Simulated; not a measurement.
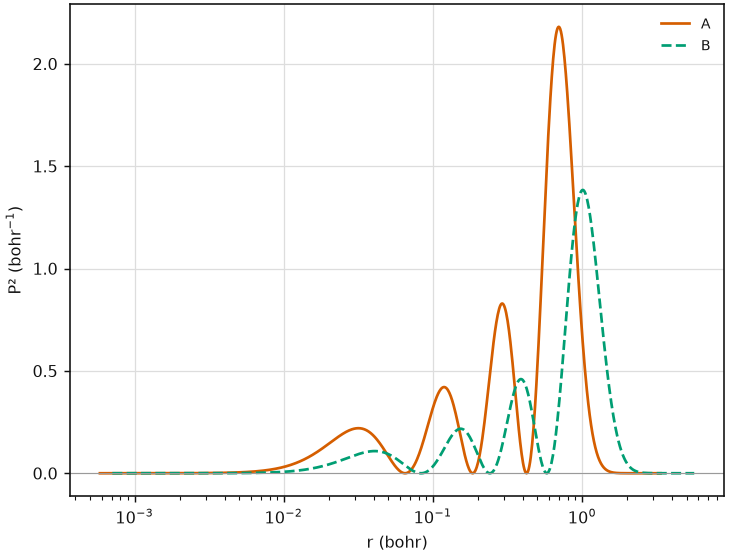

Two nuclei with the same 61 electrons, [Xe] 4f5 6s2 (high spin), were computed: Lu¹⁰⁺; Rn²⁵⁺. Method: scalar-relativistic Kohn-Sham, BLYP, spin-polarised, spherical densities, finite nucleus; computed with the in-house radial solver.

The plot shows P² of the 5p up orbital in both runs (large components where relativistic).

Question: Which curve belongs to which run?

Answer: A is Rn²⁵⁺ (⟨r⟩ = 0.704 bohr, eigenvalue −749.5 eV); B is Lu¹⁰⁺ (⟨r⟩ = 1.06 bohr, eigenvalue −215.6 eV). The larger nuclear charge pulls the orbital in.

Time and hardware: of two timed runs behind this, the shorter took 0.25 s of wall time and the longer 0.26 s, on one thread of Arm Neoverse V2. The hosts were shared with other jobs, which can slow a run.
